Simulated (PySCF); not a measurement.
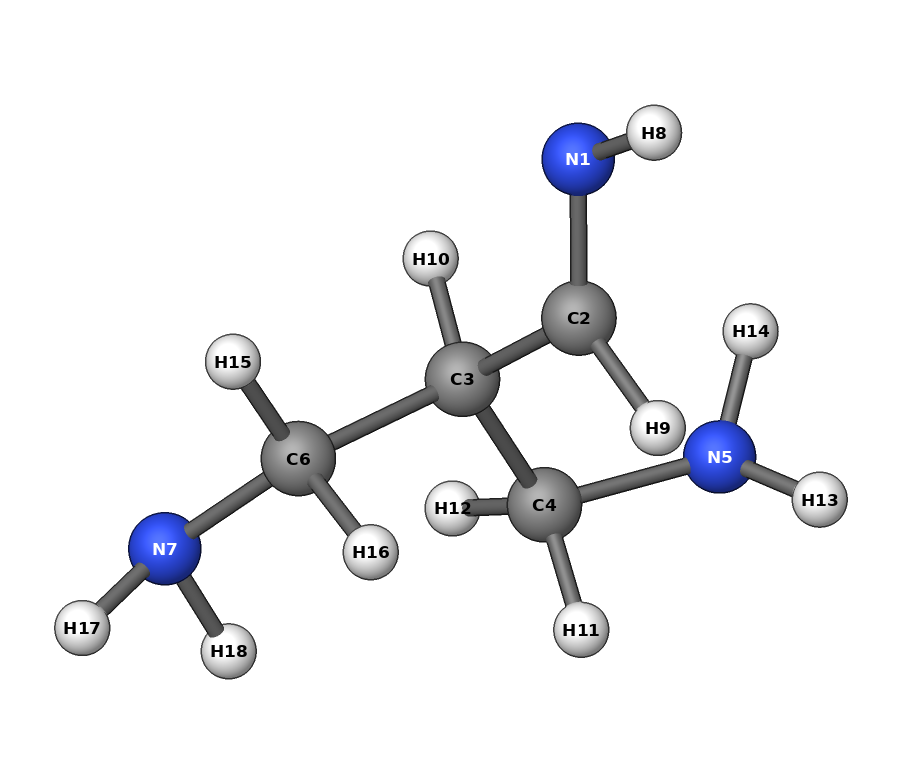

The questions are on isotropic NMR shieldings of the H atoms. Geometry: a frame of a GFN2-xTB molecular-dynamics simulation, not a minimum. Method: GIAO PBE0/pcSseg-1 NMR shielding, non-relativistic, gas phase (PySCF 2.14.0).

Q: Which H atom is the most shielded (lowest chemical shift)?

A: H14 (32.47 ppm).

Q: Which H atom is the least shielded (highest chemical shift)?

A: H8 (21.26 ppm).

Q: How wide is the range of H shifts?

A: 11.21 ppm.

List the isotropic NMR shieldings of the H atoms.

```csv
atom,σ (ppm)
H8,21.26
H9,23.26
H10,29.80
H11,29.33
H12,27.86
H13,31.57
H14,32.47
H15,28.32
H16,27.55
H17,31.18
H18,31.10
```

The PBE0/pcSseg-1 NMR shielding run behind this (18 atoms in its input) took 20 s (wall time) on one thread of Intel Xeon Platinum 8375C, with a peak memory of 0.81 GiB. The host was shared with other jobs, which can slow a run.
